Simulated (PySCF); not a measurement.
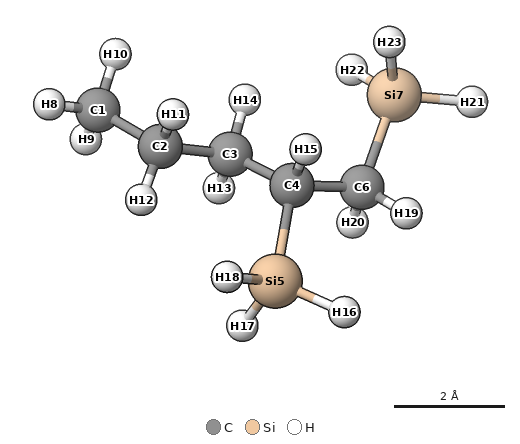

This is the input geometry for a relaxation of C₅H₁₆Si₂. Style: ball-and-stick. Shown at a tilt.

The start comes from GFN2-xTB. Its atoms were then displaced at random by about 0.01 Å.

All numbers below come from PySCF 2.14.0, density-fitted response routines, PBE0-D3(BJ)/def2-SVP geometry optimisation, gas phase.

```xyz
23

C     2.9265    0.7576    0.7125
C     1.8229    0.4172   -0.3099
C     0.4904    0.0601    0.3623
C    -0.6020   -0.1986   -0.6095
Si   -0.2767   -1.6456   -1.8230
C    -1.9401   -0.4705    0.1572
Si   -2.5463    0.9582    1.2477
H     3.8577    1.0267    0.2028
H     3.0799   -0.0426    1.4079
H     2.6011    1.6449    1.3067
H     1.6584    1.2636   -0.9728
H     2.1780   -0.4214   -0.9027
H     0.6307   -0.8105    0.9889
H     0.2111    0.8901    1.0400
H    -0.7878    0.7015   -1.1953
H    -1.5254   -2.0076   -2.4654
H     0.2458   -2.7742   -1.0632
H     0.6791   -1.2357   -2.8362
H    -2.7264   -0.7211   -0.5573
H    -1.8328   -1.3637    0.7781
H    -3.9953    0.7574    1.5168
H    -1.8328    1.0050    2.5153
H    -2.3682    2.2330    0.5020
```

Predict the outcome.

The atom that moves furthest after the best rigid fit is H21 (0.13 Å). Largest moves by element: H 0.13 Å, Si 0.05 Å, C 0.04 Å. Some distances before and after: C3–C4 1.485 → 1.532 Å, Si5–H16 1.450 → 1.497 Å, Si5–H17 1.457 → 1.498 Å, C1–H9 1.071 → 1.102 Å. Among the angles between lasting bonds that change: H8–C1–H9 111.3° → 107.6°, C4–Si5–H18 109.9° → 113.2°, C6–C4–H15 105.1° → 108.3°. After 10 geometry steps the energy has fallen by 0.225 eV.

The structure at the end:

```xyz
23

C     2.9316    0.7801    0.7056
C     1.8514    0.4174   -0.3003
C     0.5141    0.0975    0.3545
C    -0.6399   -0.1871   -0.6119
Si   -0.2756   -1.6267   -1.8001
C    -1.9611   -0.4644    0.1259
Si   -2.5801    0.9205    1.2608
H     3.8876    1.0070    0.2104
H     3.1106   -0.0456    1.4130
H     2.6450    1.6636    1.2985
H     1.7143    1.2462   -1.0175
H     2.1890   -0.4435   -0.9038
H     0.6372   -0.7659    1.0349
H     0.2364    0.9456    1.0088
H    -0.7800    0.7053   -1.2521
H    -1.5262   -1.9776   -2.5437
H     0.1636   -2.8255   -1.0156
H     0.7832   -1.3055   -2.8066
H    -2.7732   -0.6565   -0.5967
H    -1.8811   -1.3858    0.7322
H    -4.0121    0.6712    1.6150
H    -1.8046    1.0153    2.5360
H    -2.4826    2.2381    0.5557
```

After the run, drawn alike:

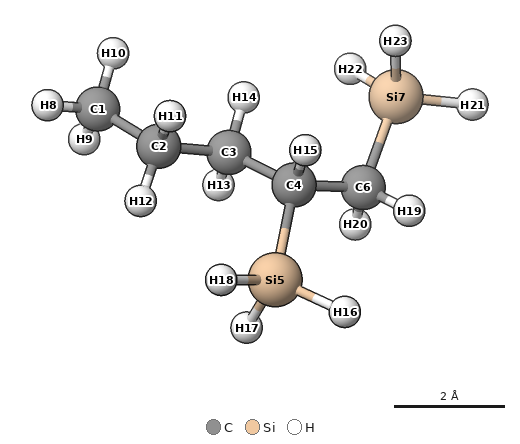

The PBE0-D3(BJ)/def2-SVP geometry optimisation behind this (23 atoms in its input) needed 8.5 min (wall time) on one thread of Intel Xeon at 2.5 GHz, with a peak memory of 0.87 GiB. The host was shared with other jobs.
